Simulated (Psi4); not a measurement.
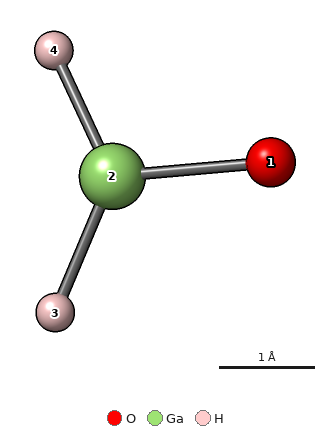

*The structure as given in the input (ball-and-stick view, seen at a tilt; atoms are numbered from 1 in the order of the input). Sticks mark near contacts.*

Bond lengths as drawn: Ga–H 1.56 Å and Ga–O 1.79 Å.

# Run report: GaH2O, stability calculation

The run: stability calculation of GaH2O, multiplicity 2, SMILES [O][GaH2]. Method and program: B3LYP*/6-311G, UKS, DKH3 (Psi4 1.11).

The geometry comes from this level: PBE0-D4/def2-TZVP.

### The input (calc.dat)
```
memory 1600 mb

molecule system {
  0 2
  O     -0.885700    -0.494600     1.322100
  Ga     0.078800     0.019500    -0.100900
  H     -0.675200    -0.040800    -1.460300
  H      1.537600     0.455600     0.218700
  units angstrom
}

set basis 6-311G
set reference uks
set scf_type mem_df
set stability_analysis follow
set relativistic dkh
set dkh_order 3

energy("b3lyps")
```

Run on 1 thread of AMD EPYC (Zen 3), 64 GiB of memory available, shared host.

Launched with:
```bash
psi4 -i calc.dat -o calc.out -n 1
```

### Output
```
Psi4 1.11 release

Relativistic analytic gradients are not implemented yet, re-routing to finite differences.

psi4.driver.p4util.exceptions.ValidationError: Stability analysis root following is only available for unrestricted Hartree--Fock, not present UKS

Printing out the relevant lines from the Psithon --> Python processed input file:
    core.set_global_option("REFERENCE", "uks")
    core.set_global_option("SCF_TYPE", "mem_df")
    core.set_global_option("STABILITY_ANALYSIS", "follow")
    core.set_global_option("RELATIVISTIC", "dkh")
    core.set_global_option("DKH_ORDER", 3)
--> energy("b3lyps")

!----------------------------------------------------------------------------------!
!                                                                                  !
!  Stability analysis root following is only available for unrestricted Hartree--  !
!     Fock, not present UKS                                                        !
!                                                                                  !
!----------------------------------------------------------------------------------!

    Psi4 run time: 0:00:00.13
```

### What the run reported

- outcome: refused by the program

### What went wrong

The program refused the input: “Stability analysis root following is only available for unrestricted Hartree-- Fock, not present UKS”

Run time: the Psi4 run behind this (4 atoms in its input) lasted 1.8 s of wall time on one thread of AMD EPYC 7R43 (Zen 3). The machine was shared with other jobs, which can slow a run.
